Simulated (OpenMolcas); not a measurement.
**One shape, several levels: CH4 (methane)**

Aim: a comparison of 6 runs (HF/STO-3G, HF/3-21G, MN15/LANL2DZ, B2PLYP/6-31G**, PBE0/def2-SVP, CPF/MIDI) of CH4 (methane). 

Program for the calculation: OpenMolcas 26.06.

4 further runs of the same task are left out: 4 set aside as unsound or not needed.

## Step 1: Starting point

CH4: 5 atoms, total charge 0, spin state singlet. SMILES: `C`. Geometry: relaxed at PBE0-D4/def2-TZVP.

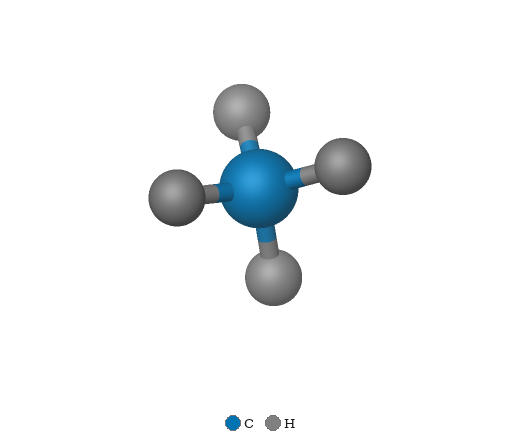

The structure, seen from a chosen angle (carbon blue, hydrogen grey).

## Step 2: Energy and forces at HF/STO-3G (run 1)

Contents of coord.xyz:

```xyz
5

C      0.000000     0.000000     0.000000
H      0.159000    -0.243200     1.050200
H     -1.006700     0.395200    -0.132900
H      0.119700    -0.899500    -0.603300
H      0.728100     0.747400    -0.313900
```

Contents of calc.input:

```
* CH4 Hartree-Fock

&GATEWAY
 BasLib=$CurrDir
 Coord=coord.xyz
 Basis=STO-3G
 Group=NoSym

&SEWARD

&SCF
 Thresholds=1e-10 1e-07 1e-07 1e-05
 PrOrbitals=1 1

&ALASKA
```

The basis set STO-3G is read from a file made from the Basis Set Exchange's data (not shown).

On the command line:

```console
$ export MOLCAS_MEM=1860
$ pymolcas calc.input > calc.log
```

Output:

```text
--- Start Module: gateway ---
[...]
--- Stop Module: gateway /rc=_RC_ALL_IS_WELL_ ---
[...]
      Basis functions            9
[...]
--- Start Module: scf ---
[...]
       Convergence after   9 Iterations
[...]
::    Total SCF energy                                -39.7267161539
[...]
      Total spin, S                                     0.0000000000
[...]
      Total electronic charge=   10.000000
      Total            charge=   -0.000000
[...]
      Dipole Moment (debye):
      Origin of the operator (angstrom)=    0.0000   -0.0000    0.0000
                   X=  1.9896E-05               Y= -1.8677E-06               Z=  2.0847E-05           Total=  2.8878E-05
      Quadrupole Moment (debye*angstrom):
[...]
--- Stop Module: scf /rc=_RC_ALL_IS_WELL_ ---
--- Start Module: alaska ---
[...]
 *              Molecular gradients               *
 **************************************************
  Irreducible representation: a
 ------------------------------------------------------------------------------------------
                              X                       Y                       Z
 ------------------------------------------------------------------------------------------
  C1               -1.72064540237637E-05    5.33649175584730E-05   -1.52978370276112E-05
  H2                8.59949648898295E-04   -1.29984400691435E-03    5.64765190983563E-03
  H3               -5.39808438920431E-03    2.11049113071182E-03   -7.05351157890000E-04
  H4                6.49157928315491E-04   -4.85452810153864E-03   -3.25778071874905E-03
  H5                3.90618326601611E-03    3.99051606018452E-03   -1.66922219616727E-03
 ------------------------------------------------------------------------------------------
--- Stop Module: alaska /rc=_RC_ALL_IS_WELL_ ---
[...]
```

Run time: 1.8 s. Hardware: 1 thread of Arm Neoverse V1, shared host; peak memory 0.37 GiB.

## Step 3: Energy and gradient at HF/3-21G (run 2)

Contents of mol.inp:

```
&GATEWAY
 BasLib
 $CurrDir
 BasisSet
 C.3-21G....
 C1 0.000000 0.000000 0.000000 angstrom
 End of Basis
 BasisSet
 H.3-21G....
 H2 0.159000 -0.243200 1.050200 angstrom
 H3 -1.006700 0.395200 -0.132900 angstrom
 H4 0.119700 -0.899500 -0.603300 angstrom
 H5 0.728100 0.747400 -0.313900 angstrom
 End of Basis

&SEWARD

&SCF
 Thresholds
 1e-10 1e-07 1e-07 1e-05
 PrOrbitals
 1 2

&ALASKA
```

The basis set 3-21G is read from a file made from the Basis Set Exchange's data (not shown).

On the command line:

```console
$ export MOLCAS_MEM=1860
$ pymolcas mol.inp > mol.log
```

Output:

```text
--- Start Module: gateway ---
[...]
--- Stop Module: gateway /rc=_RC_ALL_IS_WELL_ ---
[...]
      Basis functions           17
[...]
--- Start Module: scf ---
[...]
       Convergence after   9 Iterations
[...]
::    Total SCF energy                                -39.9767533249
[...]
      Total spin, S                                     0.0000000000
[...]
      Total electronic charge=   10.000000
      Total            charge=   -0.000000
[...]
      Dipole Moment (debye):
      Origin of the operator (angstrom)=    0.0000   -0.0000    0.0000
                   X=  3.7405E-05               Y=  2.1996E-05               Z=  4.0539E-05           Total=  5.9383E-05
      Quadrupole Moment (debye*angstrom):
[...]
--- Stop Module: scf /rc=_RC_ALL_IS_WELL_ ---
--- Start Module: alaska ---
[...]
 *              Molecular gradients               *
 **************************************************
  Irreducible representation: a
 ------------------------------------------------------------------------------------------
                              X                       Y                       Z
 ------------------------------------------------------------------------------------------
  C1               -1.27019842239511E-05    3.84023723352324E-05   -1.13486047457894E-05
  H2                7.11496585117544E-04   -1.07495175517275E-03    4.67296475364187E-03
  H3               -4.46998898193729E-03    1.74807477887384E-03   -5.84084415124614E-04
  H4                5.37037504884236E-04   -4.01599909312056E-03   -2.69548053599222E-03
  H5                3.23415687616024E-03    3.30447369708398E-03   -1.38205119777757E-03
 ------------------------------------------------------------------------------------------
--- Stop Module: alaska /rc=_RC_ALL_IS_WELL_ ---
[...]
```

Run time: 1.8 s. Hardware: 1 thread of Arm Neoverse V1, shared host; peak memory 0.37 GiB.

Runs 3 to 5 aren't shown in full; the table further down has their settings and results.

## Step 4: The energy at CPF/MIDI (run 6)

Contents of struct.xyz:

```xyz
5

C      0.000000     0.000000     0.000000
H      0.159000    -0.243200     1.050200
H     -1.006700     0.395200    -0.132900
H      0.119700    -0.899500    -0.603300
H      0.728100     0.747400    -0.313900
```

Contents of job.input:

```
&GATEWAY
 BASLIB=$CurrDir
 COORD=struct.xyz
 BASIS=MIDI
 GROUP=NoSym

&SEWARD

&SCF
 ITERATIONS=75
 PRORBITALS=1 2

&MOTRA
 FROZEN=1

&GUGA
 ELECTRONS=8
 SPIN=1
 INACTIVE=4
 ACTIVE=0
 CIALL=1

&CPF
 CPF
```

The basis set MIDI is read from a file made from the Basis Set Exchange's data (not shown).

On the command line:

```console
$ export MOLCAS_MEM=1860
$ pymolcas job.input > job.log
```

Output:

```text
--- Start Module: gateway ---
[...]
--- Stop Module: gateway /rc=_RC_ALL_IS_WELL_ ---
[...]
      Basis functions           17
[...]
       Convergence after   9 Iterations
[...]
::    Total SCF energy                                -39.9563961489
[...]
      Total spin, S                                     0.0000000000
[...]
      *** WARNING: Default frozen orbitals is overwritten by user input.
      *** Default values:   1
[...]
--- Start Module: guga ---
[...]
--- Stop Module: guga /rc=_RC_ALL_IS_WELL_ ---
--- Start Module: cpf ---
[...]
      Active orbitals                            0       0
[...]
      Spin quantum number                      0.0
[...]
     FINAL CPF ENERGY          -40.07338655
     FINAL CORRELATION ENERGY   -0.11699040  REFERENCE ENERGY     -39.95639615
[...]
      Total electronic charge=   10.000000
      Total            charge=    0.000000
[...]
      Dipole Moment (debye):
      Origin of the operator (angstrom)=    0.0000   -0.0000    0.0000
                   X=  3.9516E-05               Y=  9.0938E-06               Z=  3.2908E-05           Total=  5.2222E-05
      Quadrupole Moment (debye*angstrom):
[...]
--- Stop Module: cpf /rc=_RC_ALL_IS_WELL_ ---
[...]
```

Run time: 1.7 s. Hardware: 1 thread of Arm Neoverse V1, shared host; peak memory 0.37 GiB.

## Step 5: The series

```csv
run,level,integral approximation,task,energy (Eh),dipole moment (D) of the reference,HOMO energy (eV),LUMO energy (eV),wall time
1,HF/STO-3G,none,gradient,-39.726716,0.00,-14.09,19.41,1.8 s
2,HF/3-21G,none,gradient,-39.976753,0.00,-14.78,8.02,1.8 s
3,"MN15/LANL2DZ (RICD fitting, PCM methanol)",RICD,properties,-40.448464,0.00,-11.57,5.51,3 s
4,B2PLYP/6-31G** (spherical functions),none,energy,-40.461624,0.00,-12.33,4.76,5.1 s
5,PBE0/def2-SVP,none,gradient,-40.428374,0.00,-10.92,2.37,6.9 s
6,CPF/MIDI,none,energy,-40.073387,0.00,-14.78,6.51,1.7 s
```

## Step 6: What came out

| quantity | value |
| --- | --- |
| run 6: total energy | -40.07339 Eh |
| run 6: dipole moment (mean-field density) | 0.00 D |
| run 6: HOMO energy (Hartree–Fock orbitals) | -14.78 eV |
| run 6: LUMO energy (Hartree–Fock orbitals) | 6.51 eV |
| run 6: HOMO–LUMO gap (Hartree–Fock orbitals) | 21.29 eV |
| run 6: correlation energy (1 core orbital frozen) | -117.0 mEh |

Over runs 1, 2, 3, 4, 5 the HOMO–LUMO gap runs from 13.29 eV (PBE0/def2-SVP) to 33.50 eV (HF/STO-3G). The two ends differ in method and basis. For B2PLYP the log adds the whole second-order term; the table takes 0.27 of it, as the functional is defined. Totals of different functionals can't be ranked against each other. In run 1 the basis is minimal, so the values are rough. All runs together took 20 s, the longest 6.9 s.
